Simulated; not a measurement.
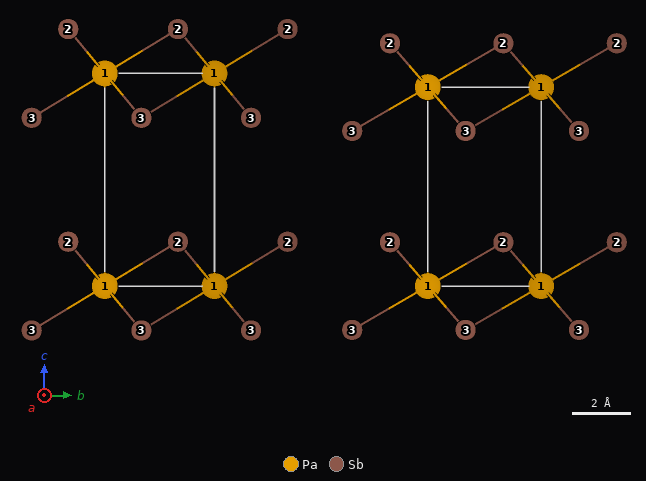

Two geometries of crystalline PaSb₂ (built on the CdI2 type) (coarse preliminary run), drawn at one scale. One is the start of a relaxation, the other its converged end. Style: ball-and-stick. Shown: the cell of the calculation, along the a axis.

These are results of an electronic-structure code, DFT PBEsol, scalar-relativistic, plane waves, PAW, not measurements. (plane-wave cutoff 420 eV; k-point mesh 6 × 6 × 4; occupations gaussian; smearing width 0.05 eV; collinear spin; cell relaxed at fixed volume; force threshold 0.04 eV/Å; at most 40 steps)

> Which geometry has the lower energy?

The right one is the relaxed one. Case: volume 40.609 Å^3/atom. The largest moves relative to the cell, 0.080 Å, are those of Sb2 and Sb3. Sb3 goes along −c. Pa stays in place. The drawn cell changes at constant volume: a = b 4.376 → 4.524 Å (+3.4 %), c 7.346 → 6.874 Å (−6.4 %). Among the contacts that change: Pa1–Sb2 2.955 → 3.019 Å. The space group stays P-3m1 (No. 164). After 4 accepted moves (5 points after the start) the energy has fallen by 79.6 meV per cell of the calculation. The largest force component goes from 0.49 to 0.027 eV/Å. Pressure: 1.89 GPa at the start and −1.49 GPa at the end. At 1 point the geometry stayed and the basis and grid were re-selected for the new cell (energy shift of less than 0.05 meV per cell of the calculation at most each time). The program noted that the starting moments weren't kept. Cost: 19 s on 4 threads of Arm Neoverse V2, with other jobs on the host, peak memory 0.55 GiB.
